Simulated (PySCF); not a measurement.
**NMR shielding calculation of C$_{6}$H$_{8}$S$_{2}$**

System: C$_{6}$H$_{8}$S$_{2}$, SMILES CSCc1cccs1.
Method: GIAO PBE/6-311G** NMR shielding, non-relativistic, gas phase (PySCF 2.14.0).

The run did not end well. The geometry comes from this level: GFN2-xTB.

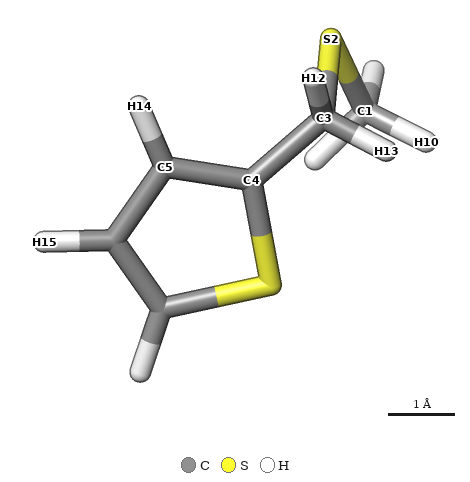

The structure (stick view, seen at a tilt; atoms are numbered from 1 in the order of the input).

**What the run reported**

- outcome: not converged
- total energy: −479.211358 hartree
- HOMO: −182.23 eV
- LUMO: −179.09 eV
- dipole moment: 591.59 D
- hardware: 1 CPU thread, shared host
- wall time: 61 s
- peak memory: 0.64 GiB

Some settings of this run were drawn to be unusual or wrong. The run did not converge. At least one of its steps failed, so the values that rest on that step are not results.

**Input file**
```
{"job": {"kind": "nmr", "xc": "PBE", "basis": "6-311G**", "pop": false, "scf": {"diis": false, "max_cycle": 51}}, "charge": 0, "multiplicity": 1}
C     -2.398078     1.006076     0.448432
S     -2.196428    -0.510920    -0.523774
C     -0.893525    -1.339557     0.480682
C      0.402386    -0.632923     0.406447
C      1.306767    -0.640209    -0.611945
C      2.427822     0.181852    -0.364104
C      2.362109     0.807715     0.837575
S      0.926291     0.409536     1.694415
H     -1.467766     1.567173     0.451201
H     -2.694669     0.749496     1.462039
H     -3.179495     1.583633    -0.033989
H     -0.821423    -2.338982     0.052312
H     -1.265064    -1.398992     1.503367
H      1.170913    -1.215952    -1.510012
H      3.246368     0.298672    -1.051663
H      3.066193     1.482326     1.282573
```

The first line tells a small driver script what to run in PySCF; the rest is the geometry in Å.

Launched with:
```bash
OMP_NUM_THREADS=1 python <driver script> task.json out
```

**What the program printed**
```
final grid: 133720 points
cycle   1  E = -1029.1457452018  dE =  9.721e-01  |g| = 6.277e-01  |ddm| = 3.571e+00
cycle   2  E = -1028.9126608818  dE =  2.331e-01  |g| = 1.076e+00  |ddm| = 1.640e+00
cycle   3  E = -1027.5159610268  dE =  1.397e+00  |g| = 2.447e+00  |ddm| = 3.439e+00
cycle   4  E = -1013.9803215290  dE =  1.354e+01  |g| = 6.268e+00  |ddm| = 1.738e+01
cycle   5  E = -874.1301116168  dE =  1.399e+02  |g| = 2.077e+01  |ddm| = 3.405e+01
cycle   6  E = -744.5969610504  dE =  1.295e+02  |g| = 1.864e+01  |ddm| = 4.265e+01
cycle   7  E = -539.9753847918  dE =  2.046e+02  |g| = 2.625e+01  |ddm| = 4.140e+01
cycle   8  E = -411.5278067117  dE =  1.284e+02  |g| = 4.463e+01  |ddm| = 5.518e+01
cycle   9  E = -500.9611229114  dE = -8.943e+01  |g| = 3.341e+01  |ddm| = 5.266e+01
cycle  10  E = -362.3197762417  dE =  1.386e+02  |g| = 4.522e+01  |ddm| = 5.636e+01
cycle  11  E = -479.5547541664  dE = -1.172e+02  |g| = 3.894e+01  |ddm| = 5.767e+01
cycle  12  E = -362.1732552594  dE =  1.174e+02  |g| = 4.527e+01  |ddm| = 5.720e+01
cycle  13  E = -479.2202027380  dE = -1.170e+02  |g| = 3.895e+01  |ddm| = 5.721e+01
cycle  14  E = -362.1793074380  dE =  1.170e+02  |g| = 4.527e+01  |ddm| = 5.719e+01
cycle  15  E = -479.2116069258  dE = -1.170e+02  |g| = 3.895e+01  |ddm| = 5.719e+01
cycle  16  E = -362.1794990995  dE =  1.170e+02  |g| = 4.527e+01  |ddm| = 5.719e+01
cycle  17  E = -479.2113654325  dE = -1.170e+02  |g| = 3.895e+01  |ddm| = 5.719e+01
cycle  18  E = -362.1795045933  dE =  1.170e+02  |g| = 4.527e+01  |ddm| = 5.719e+01
cycle  19  E = -479.2113585633  dE = -1.170e+02  |g| = 3.895e+01  |ddm| = 5.719e+01
cycle  20  E = -362.1795047499  dE =  1.170e+02  |g| = 4.527e+01  |ddm| = 5.719e+01
cycle  21  E = -479.2113583674  dE = -1.170e+02  |g| = 3.895e+01  |ddm| = 5.719e+01
cycle  22  E = -362.1795047543  dE =  1.170e+02  |g| = 4.527e+01  |ddm| = 5.719e+01
cycle  23  E = -479.2113583618  dE = -1.170e+02  |g| = 3.895e+01  |ddm| = 5.719e+01
cycle  24  E = -362.1795047545  dE =  1.170e+02  |g| = 4.527e+01  |ddm| = 5.719e+01
cycle  25  E = -479.2113583617  dE = -1.170e+02  |g| = 3.895e+01  |ddm| = 5.719e+01
cycle  26  E = -362.1795047545  dE =  1.170e+02  |g| = 4.527e+01  |ddm| = 5.719e+01
cycle  27  E = -479.2113583617  dE = -1.170e+02  |g| = 3.895e+01  |ddm| = 5.719e+01
cycle  28  E = -362.1795047545  dE =  1.170e+02  |g| = 4.527e+01  |ddm| = 5.719e+01
cycle  29  E = -479.2113583617  dE = -1.170e+02  |g| = 3.895e+01  |ddm| = 5.719e+01
cycle  30  E = -362.1795047545  dE =  1.170e+02  |g| = 4.527e+01  |ddm| = 5.719e+01
cycle  31  E = -479.2113583617  dE = -1.170e+02  |g| = 3.895e+01  |ddm| = 5.719e+01
cycle  32  E = -362.1795047545  dE =  1.170e+02  |g| = 4.527e+01  |ddm| = 5.719e+01
cycle  33  E = -479.2113583617  dE = -1.170e+02  |g| = 3.895e+01  |ddm| = 5.719e+01
cycle  34  E = -362.1795047545  dE =  1.170e+02  |g| = 4.527e+01  |ddm| = 5.719e+01
cycle  35  E = -479.2113583617  dE = -1.170e+02  |g| = 3.895e+01  |ddm| = 5.719e+01
cycle  36  E = -362.1795047545  dE =  1.170e+02  |g| = 4.527e+01  |ddm| = 5.719e+01
cycle  37  E = -479.2113583617  dE = -1.170e+02  |g| = 3.895e+01  |ddm| = 5.719e+01
cycle  38  E = -362.1795047545  dE =  1.170e+02  |g| = 4.527e+01  |ddm| = 5.719e+01
cycle  39  E = -479.2113583617  dE = -1.170e+02  |g| = 3.895e+01  |ddm| = 5.719e+01
cycle  40  E = -362.1795047545  dE =  1.170e+02  |g| = 4.527e+01  |ddm| = 5.719e+01
cycle  41  E = -479.2113583617  dE = -1.170e+02  |g| = 3.895e+01  |ddm| = 5.719e+01
cycle  42  E = -362.1795047545  dE =  1.170e+02  |g| = 4.527e+01  |ddm| = 5.719e+01
cycle  43  E = -479.2113583617  dE = -1.170e+02  |g| = 3.895e+01  |ddm| = 5.719e+01
cycle  44  E = -362.1795047545  dE =  1.170e+02  |g| = 4.527e+01  |ddm| = 5.719e+01
cycle  45  E = -479.2113583617  dE = -1.170e+02  |g| = 3.895e+01  |ddm| = 5.719e+01
cycle  46  E = -362.1795047545  dE =  1.170e+02  |g| = 4.527e+01  |ddm| = 5.719e+01
cycle  47  E = -479.2113583617  dE = -1.170e+02  |g| = 3.895e+01  |ddm| = 5.719e+01
cycle  48  E = -362.1795047545  dE =  1.170e+02  |g| = 4.527e+01  |ddm| = 5.719e+01
cycle  49  E = -479.2113583617  dE = -1.170e+02  |g| = 3.895e+01  |ddm| = 5.719e+01
cycle  50  E = -362.1795047545  dE =  1.170e+02  |g| = 4.527e+01  |ddm| = 5.719e+01
cycle  51  E = -479.2113583617  dE = -1.170e+02  |g| = 3.895e+01  |ddm| = 5.719e+01
SCF not converged, last energy = -479.2113583617
```

Hardware used: one thread of AMD EPYC 9R45. The machine was shared with other jobs.
